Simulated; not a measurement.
## Run report: CrI₂, single-point calculation

- system: CrI₂ (Pn-3m, 6 atoms in the cell)
- method: DFT PBE, scalar-relativistic, plane waves, PAW, spin-polarised

The structure was made by swapping elements on the sites of another compound; it need not be a known phase. It belongs to a series of runs on one base structure; here: anti-cuprite type (Pn-3m, No. 224). Figures and captions count atoms from 1; the log counts them from 0 in places.

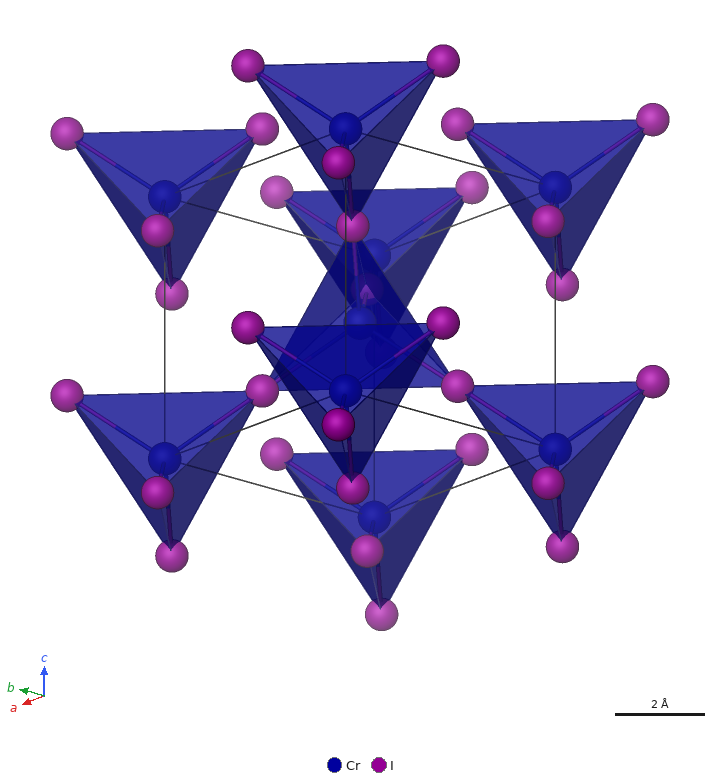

Figure 1. The structure (polyhedral view of the cell of the calculation, seen at an oblique angle; polyhedra are completed across the faces of the cell).

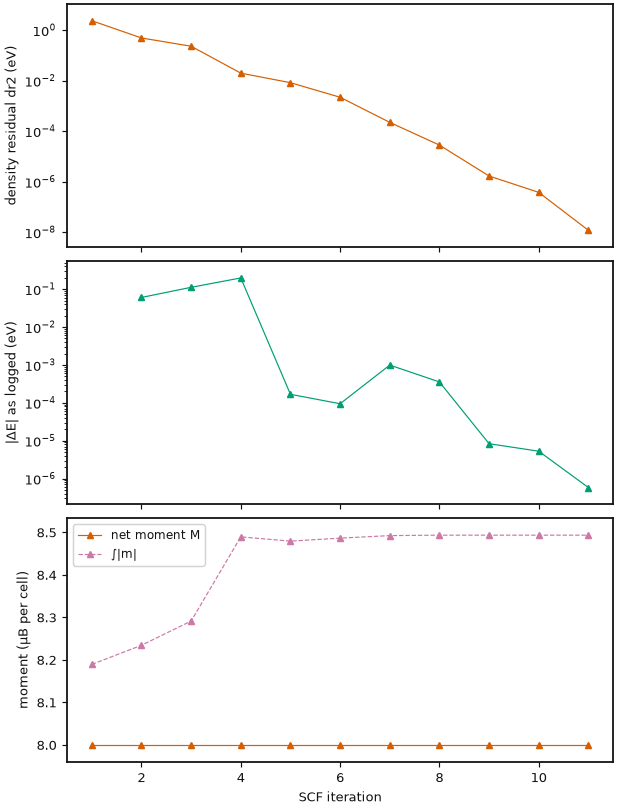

Figure 2. Convergence of the self-consistent field: density residual dr2, size of the energy change and magnetic moment against the SCF iteration. The residual falls at every step. The net moment stays at 8.0 μB per cell.

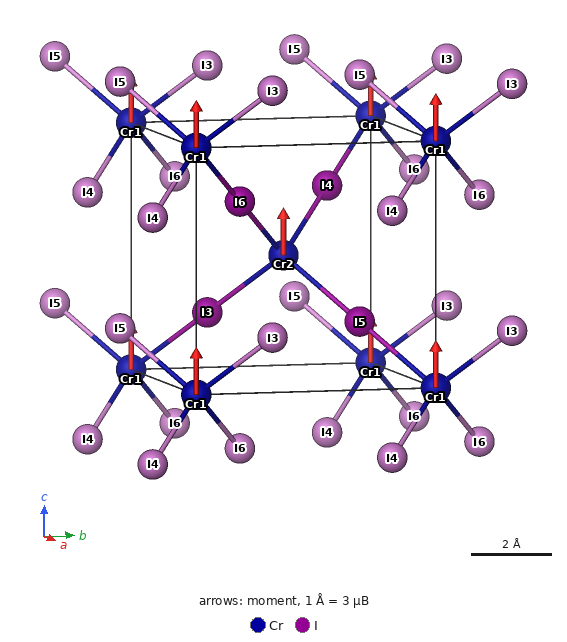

Figure 3. Magnetic moments of the sites as red arrows (ball-and-stick view of the cell of the calculation, seen slightly off an axis; neighbours outside the cell are drawn fainter; atoms are numbered from 1 in the order of the input); small moments hardly show. The run is collinear, so the axis drawn is arbitrary. Site moments: Cr1, Cr2 (3.64 μB). They are counted near the atoms and needn't add up to the moment of the cell.

These pictures come from the run below.

### The input
```yaml
crystal:
  lattice:
    - [6.2294214823, 0.0, 0.0]
    - [0.0, 6.2294214823, 0.0]
    - [0.0, 0.0, 6.2294214823]
  atoms:
    - { symbol: Cr, position: [0.0, 0.0, 0.0], spin: 3.0 }
    - { symbol: Cr, position: [0.5, 0.5, 0.5], spin: 3.0 }
    - { symbol: I, position: [0.25, 0.25, 0.25] }
    - { symbol: I, position: [0.25, 0.75, 0.75] }
    - { symbol: I, position: [0.75, 0.75, 0.25] }
    - { symbol: I, position: [0.75, 0.25, 0.75] }
basis:
  ecutwfc: 420
kpoints:
  mp_grid: { grid: [4, 4, 4] }
hamiltonian:
  xc: pbe
scf:
  occupations: { method: gaussian, width: 0.1 }
  lower_state_search: "off"
output:
  forces: true
  stress: true
  eigenvalues: true
  populations: true
magnetization:
  spin_polarized: true
```

Command:
```bash
dft run input.yaml --threads 1 --pin off --max-ram 2560MiB --backend cpu --events-out ev --progress --plain --runs-dir out
```

### The program's output
```
Engine: dft, aarch64-unknown-linux-gnu
Pseudopotentials: kind: paw
Pseudopotential: Cr, paw, valence charge 14, recommended cutoff 420 eV (normal), Cr.paw
Pseudopotential: I, paw, valence charge 17, recommended cutoff 420 eV (normal), I.paw
Functional definition: PBE
  parameter kappa = 0.804
  parameter beta = 0.06672455060314922
  exchange = pbe_x(kappa = kappa, mu = beta*pi^2/3)
  correlation = pbe_c(beta = beta)
Crystal: 6 atoms, lattice volume = 241.737 Å³
Basis set: ecut = 420 eV, 4729 PW (Γ), exchange–correlation on 90×90×90 points (8 copies of the dense FFT grid, shifted against one another)
Bands: 62, of which v1, the nominal top of the filled ones, is band 48 counted from 1 (47 counted from 0)
Symmetry: 48 space group operations
Space group: Pn-3m (ITA 224), of the structure as read, at distance tolerance 6.2e-5 Å
Magnetic group: BNS 224.110 (UNI 1612), of the structure as read, at distance tolerance 6.2e-5 Å
k-points: 10 of 64
Non-local potential: Cr, projectors of the file, l = 0: 3, l = 1: 2, l = 2: 3, l = 3: 1
Non-local potential: I, projectors of the file, l = 0: 2, l = 1: 2, l = 2: 2, l = 3: 2
PAW form: soft (Blöchl's): semilocal exchange-correlation on the pseudo side does not see the compensation charge
PAW one-centre angular grid: Cr, 590 points (default); XC on 64 Gauss nodes
PAW one-centre angular grid: I, 590 points (default); XC on 64 Gauss nodes
Initial density: superposition of atomic densities (chi_scale 0.1, normalization cell, long waves kept (reshape's long-wave potential 0.00 eV rms))
Starting moments: Σ|m| = 6 μB on 2 of 6 sites
Initial wavefunctions: pseudopotential atomic-orbital guess
Functional: x = pbe(κ = 0.804, μ = 0.2195149727645171), c = pbe(β = 0.06672455060314922)
iter 1 solved again at ethr=2.39e-3 eV; its pass at ethr=3.10e-3 eV (dr2=2.30e0 eV) is discarded
SCF iter   1: F=—  HF=-36807.223205 eV  |F-HF|=—  |Δ(HF+E_count)|=         —  Δρ=4.32e-2 (↑4.32e-2 ↓2.79e-2)  dr2=2.35e0  dr2_m=2.55e0  M=8.000 μB ∫|m|=8.189 μB  β_m=0.30  ethr=2.39e-3  ⟨swp⟩=1.5  Hψ=6640  notcnv=0
preconditioner: auto → Kerker (q_TF=auto, 2.339 Å⁻¹)  [metal: Δε(μ)=0.079 eV  Ē_g=7.815 eV  σ=0.100 eV  W_gap=0.40  n_scr=56 (ndim 8)  ℏωp=15.1 eV  f_vac=0.144  D(μ)=4.03/eV (n_scr^D=18)]
spin=Collinear: Kerker preconditioning applied to the charge; magnetization (m = ρ↑ − ρ↓) channel mixes plain (no charge-response kernel on spin).
SCF iter   2: F=—  HF=-36807.162712 eV  |F-HF|=—  |Δ(HF+E_count)|=   6.05e-2  Δρ=2.45e-2 (↑2.40e-2 ↓2.45e-2)  dr2=4.88e-1  dr2_m=1.19e0  M=8.000 μB ∫|m|=8.234 μB  β_m=0.30  ethr=2.39e-3  ⟨swp⟩=2.5  Hψ=1603  notcnv=0
Mixer restart at iter 2: flushing history
spin-set hold released at iteration 2 (the charge has settled, or the pull on large starting moments outlasts its swing): the magnetisation degrees of freedom join the quasi-Newton model from the next iteration; the mixer history was flushed
SCF iter   3: F=—  HF=-36807.275175 eV  |F-HF|=—  |Δ(HF+E_count)|=   1.12e-1  Δρ=1.84e-2 (↑1.73e-2 ↓1.84e-2)  dr2=2.30e-1  dr2_m=6.50e-1  M=8.000 μB ∫|m|=8.291 μB  β_m=0.65  ethr=5.08e-4  ⟨swp⟩=1.9  Hψ=1630  notcnv=0  defer=21
SCF iter   4: F=—  HF=-36807.473663 eV  |F-HF|=—  |Δ(HF+E_count)|=   1.98e-1  Δρ=2.78e-3 (↑2.78e-3 ↓7.55e-4)  dr2=1.98e-2  dr2_m=4.02e-3  M=8.000 μB ∫|m|=8.489 μB  β_m=0.66  ethr=2.40e-4  ⟨swp⟩=3.0  Hψ=2580  notcnv=0  defer=21
SCF iter   5: F=—  HF=-36807.473495 eV  |F-HF|=—  |Δ(HF+E_count)|=   1.68e-4  Δρ=1.34e-3 (↑1.34e-3 ↓5.00e-4)  dr2=8.28e-3  dr2_m=8.56e-4  M=8.000 μB ∫|m|=8.479 μB  β_m=0.60  ethr=2.06e-5  ⟨swp⟩=2.0  Hψ=2294  notcnv=0  defer=61
SCF iter   6: F=—  HF=-36807.473400 eV  |F-HF|=—  |Δ(HF+E_count)|=   9.45e-5  Δρ=4.49e-4 (↑4.49e-4 ↓3.16e-4)  dr2=2.20e-3  dr2_m=6.65e-5  M=8.000 μB ∫|m|=8.486 μB  β_m=0.80  ethr=8.63e-6  ⟨swp⟩=1.5  Hψ=1243  notcnv=0  defer=61
SCF iter   7: F=—  HF=-36807.474391 eV  |F-HF|=—  |Δ(HF+E_count)|=   9.91e-4  Δρ=1.08e-4 (↑1.08e-4 ↓1.01e-4)  dr2=2.23e-4  dr2_m=2.63e-6  M=8.000 μB ∫|m|=8.492 μB  β_m=0.90  ethr=2.29e-6  ⟨swp⟩=2.0  Hψ=1455  notcnv=0  defer=61
SCF iter   8: F=—  HF=-36807.474747 eV  |F-HF|=—  |Δ(HF+E_count)|=   3.56e-4  Δρ=6.04e-5 (↑6.04e-5 ↓3.36e-5)  dr2=2.81e-5  dr2_m=1.17e-6  M=8.000 μB ∫|m|=8.493 μB  β_m=0.95  ethr=2.33e-7  ⟨swp⟩=2.0  Hψ=1496  notcnv=0  defer=61
SCF iter   9: F=—  HF=-36807.474755 eV  |F-HF|=—  |Δ(HF+E_count)|=   8.33e-6  Δρ=1.22e-5 (↑1.22e-5 ↓1.13e-5)  dr2=1.68e-6  dr2_m=4.30e-8  M=8.000 μB ∫|m|=8.493 μB  β_m=0.97  ethr=2.93e-8  ⟨swp⟩=3.0  Hψ=2141  notcnv=0  defer=61
SCF iter  10: F=—  HF=-36807.474761 eV  |F-HF|=—  |Δ(HF+E_count)|=   5.28e-6  Δρ=7.57e-6 (↑7.57e-6 ↓4.20e-6)  dr2=3.78e-7  dr2_m=1.15e-8  M=8.000 μB ∫|m|=8.493 μB  β_m=0.99  ethr=1.75e-9  ⟨swp⟩=2.0  Hψ=2069  notcnv=0  defer=61
SCF iter  11: F=-36807.474761 eV  HF=-36807.474761 eV  |F-HF|=3.07e-8  |Δ(HF+E_count)|=   5.80e-7  Δρ=9.34e-7 (↑9.34e-7 ↓8.68e-7)  dr2=1.19e-8  dr2_m=6.72e-11  M=8.000 μB ∫|m|=8.493 μB  ethr=1.04e-10  ⟨swp⟩=11.4  Hψ=5398  notcnv=0
SCF 1 converged in 11 iterations: F = -36807.474761 eV  dr2 = 1.19e-8
  greatest PAW one-centre occupation: 1.000 electrons in one spin orbital (limit 2), on the Cr atom at site 1 (counted from 0), in its partial waves of l = 0
SCF converged after 11 iterations
Magnetization: 8.0000 μB (52.0000 up, 44.0000 down)
Absolute magnetization: 8.4952 μB (∫|ρ↑−ρ↓|, with the PAW one-centre terms)
Spin contamination: 0.2089 ħ² per cell (⟨S²⟩ above its minimum at these occupations)
Per-site moments (μB) at R_I (Å): [(3.635615358197096, 1.112685183751415), (3.635615358197095, 1.1126851837514147), (-0.042457928385234246, 1.112685183751415), (-0.04245792838523432, 1.1126851837514147), (-0.04245792838523456, 1.1126851837514147), (-0.042457928385234274, 1.1126851837514147)]
Free energy (F): -36807.474761 eV
Harris-Foulkes:  -36807.474761 eV  (|F-HF|=3.07e-8)
Internal energy: -36807.456878 eV  (E = F + TS)
E sigma→0 (E₀):  -36807.465820 eV
Entropy (-TS):   -0.017883 eV (-2.981 meV/atom)
Fermi energy:    4.872953 eV
--- Per-component energies (eV) ---
  E_band       = -2287.340832
  E_kinetic    = 1434.566248
  E_local      = -13381.079550  (includes V_loc(G=0)·N_el)
  E_nonlocal   = -187.878830
  E_hartree    = 6435.959124
  E_xc         = -782.668876
  E_vxc        = -858.499104  (∫ρ·V_xc dr)
  E_paw        = -21669.442880  (= ΣΔE_a)
  E_vpaw       = -2166.370723  (= ΣTr[D̂ρ^β])
  E_aug_tail   = 0.000709  (compensation charges beyond the density's cutoff)
  E_ewald      = -8656.912823
  E_smearing   = -0.017883  (= −TS)
  E_closure    = -0.000000  (closes the sum)
  Σ components = -36807.474761   (vs F -36807.474761, Δ=0.00e0)
--- Forces (eV/Å), atoms counted from 1 ---
  atom   1  Cr    -0.00000000     0.00000000    -0.00000000
  atom   2  Cr     0.00000000     0.00000000     0.00000000
  atom   3  I      0.00000000    -0.00000000     0.00000000
  atom   4  I      0.00000000    -0.00000000     0.00000000
  atom   5  I      0.00000000    -0.00000000     0.00000000
  atom   6  I      0.00000000    -0.00000000     0.00000000
  max |Σ_I F_I| component: 4.05e-18 eV/Å
--- Stress (GPa, compression-positive) ---
       -0.276979      -0.000000       0.000000
        0.000000      -0.276979       0.000000
       -0.000000       0.000000      -0.276979
  P = ⅓ Tr σ = -0.2770 GPa (-2.770 kbar)
--- Band table (eV; the first three rows and the last of 20) ---
  k-point 0 ↑: bands = ["-67.8035", "-67.8035", "-40.0353", "-40.0353", "-40.0353", "-40.0250", "-39.9757", "-39.9757", "-39.9757", "-39.9753", "-39.9753", "-39.9749", "-39.9749", "-39.9749", "-39.8673", "-39.8673", "-39.8672", "-39.8672", "-39.8672", "-39.8669", "-39.8669", "-39.8669", "-39.1999", "-39.1999", "-39.1999", "-39.1883", "-39.1883", "-39.1883", "-7.9692", "-7.4393", "-7.4393", "-7.4393", "-0.2619", "1.1353", "1.1353", "1.1353", "1.3979", "1.3979", "2.9925", "2.9925", "2.9925", "3.1391", "3.1391", "3.1391", "3.4513", "3.4513", "3.6870", "3.6870", "3.6870", "4.3091", "4.3091", "5.5006", "5.5006", "5.5006", "6.2835", "8.3907", "8.3907", "8.3907", "9.3084", "10.5545", "10.5545", "11.9462"]
  k-point 1 ↑: bands = ["-67.8035", "-67.8035", "-40.0353", "-40.0353", "-40.0338", "-40.0265", "-39.9757", "-39.9757", "-39.9757", "-39.9753", "-39.9752", "-39.9750", "-39.9750", "-39.9749", "-39.8673", "-39.8672", "-39.8672", "-39.8671", "-39.8671", "-39.8669", "-39.8669", "-39.8669", "-39.1997", "-39.1997", "-39.1982", "-39.1900", "-39.1886", "-39.1886", "-7.8975", "-7.5234", "-7.4383", "-7.4383", "-0.0850", "0.8960", "1.1351", "1.1351", "1.5538", "1.5661", "2.6174", "2.6316", "2.9592", "2.9592", "3.0106", "3.0106", "3.5759", "3.7153", "3.8217", "3.9388", "3.9388", "4.2642", "4.3207", "4.9197", "5.2041", "5.2041", "7.2520", "8.5723", "9.0841", "9.0841", "9.8531", "10.8626", "11.0607", "11.3103"]
  k-point 2 ↑: bands = ["-67.8035", "-67.8035", "-40.0353", "-40.0353", "-40.0302", "-40.0302", "-39.9756", "-39.9756", "-39.9755", "-39.9755", "-39.9751", "-39.9751", "-39.9751", "-39.9751", "-39.8672", "-39.8672", "-39.8671", "-39.8671", "-39.8671", "-39.8671", "-39.8670", "-39.8670", "-39.1994", "-39.1994", "-39.1941", "-39.1941", "-39.1888", "-39.1888", "-7.7166", "-7.7166", "-7.4372", "-7.4372", "0.3747", "0.3747", "1.1349", "1.1349", "1.9931", "1.9931", "2.0294", "2.0294", "2.8830", "2.8830", "2.9672", "2.9672", "3.6996", "3.6996", "4.1158", "4.1158", "4.2532", "4.2532", "4.4729", "4.4729", "4.8360", "4.8360", "8.4106", "8.4106", "10.4155", "10.4155", "10.7221", "10.7221", "11.0766", "11.0766"]
  k-point 9 ↓: bands = ["-64.0197", "-64.0196", "-40.0442", "-40.0442", "-40.0442", "-40.0422", "-39.9896", "-39.9896", "-39.9896", "-39.9896", "-39.9896", "-39.9892", "-39.9892", "-39.9892", "-39.8646", "-39.8646", "-39.8646", "-39.8644", "-39.8644", "-39.8644", "-39.8643", "-39.8643", "-35.4680", "-35.4680", "-35.4680", "-35.4653", "-35.4653", "-35.4653", "-7.6507", "-7.5632", "-7.5632", "-7.5632", "0.0177", "1.2668", "1.2668", "1.2668", "2.1251", "2.1251", "2.1251", "3.2080", "3.2080", "3.6239", "3.6239", "3.6239", "6.6701", "6.6701", "6.8064", "6.8064", "6.8064", "7.7233", "7.7233", "7.8961", "7.8961", "7.8961", "7.9471", "9.8250", "9.8250", "9.8250", "11.2305", "11.2305", "11.2305", "12.6339"]
--- Löwdin populations: 6 sites ---
  site symbol       q [e]    m [muB]
     0     Cr     13.2984     4.0178
     1     Cr     13.2984     4.0178
     2      I     17.2744    -0.0474
     3      I     17.2744    -0.0474
     4      I     17.2744    -0.0474
     5      I     17.2744    -0.0474
  spilling = 0.003183 (of n_electrons = 96.000000)
```

### File populations.tsv
```
# site	symbol	l	j	q_up	q_dn
# orbitals = lowdin
# n_electrons = 96.000000
# spilling = 0.003183
0	Cr	0_3S	-	0.998882	0.999090
0	Cr	0_4S	-	0.281997	0.213653
0	Cr	1_3P	-	2.998048	2.998520
0	Cr	2_3D	-	4.379141	0.429026
1	Cr	0_3S	-	0.998882	0.999090
1	Cr	0_4S	-	0.281997	0.213653
1	Cr	1_3P	-	2.998048	2.998520
1	Cr	2_3D	-	4.379141	0.429026
2	I	0_5S	-	0.966857	0.946890
2	I	1_5P	-	2.646777	2.714576
2	I	2_4D	-	4.999878	4.999447
3	I	0_5S	-	0.966857	0.946890
3	I	1_5P	-	2.646777	2.714576
3	I	2_4D	-	4.999878	4.999447
4	I	0_5S	-	0.966857	0.946890
4	I	1_5P	-	2.646777	2.714576
4	I	2_4D	-	4.999878	4.999447
5	I	0_5S	-	0.966857	0.946890
5	I	1_5P	-	2.646777	2.714576
5	I	2_4D	-	4.999878	4.999447
```

### Summary

| quantity | value |
| --- | --- |
| outcome | converged |
| space group (tolerance 0.01 Å) | Pn-3m (224) |
| electrons treated | 96 |
| free energy | −36807.4748 eV |
| Fermi energy | 4.873 eV |
| gap on the k-point mesh | none (metallic) |
| net moment of the cell | 8.00 μB |
| integrated absolute moment | 8.50 μB |
| pressure | −0.28 GPa |
| largest force (length of the vector) | under 0.001 eV/Å |
| hardware | 1 thread of Arm Neoverse V1, 24 GiB of memory available, shared host |
| wall time | 32 s |
| peak memory | 0.65 GiB |
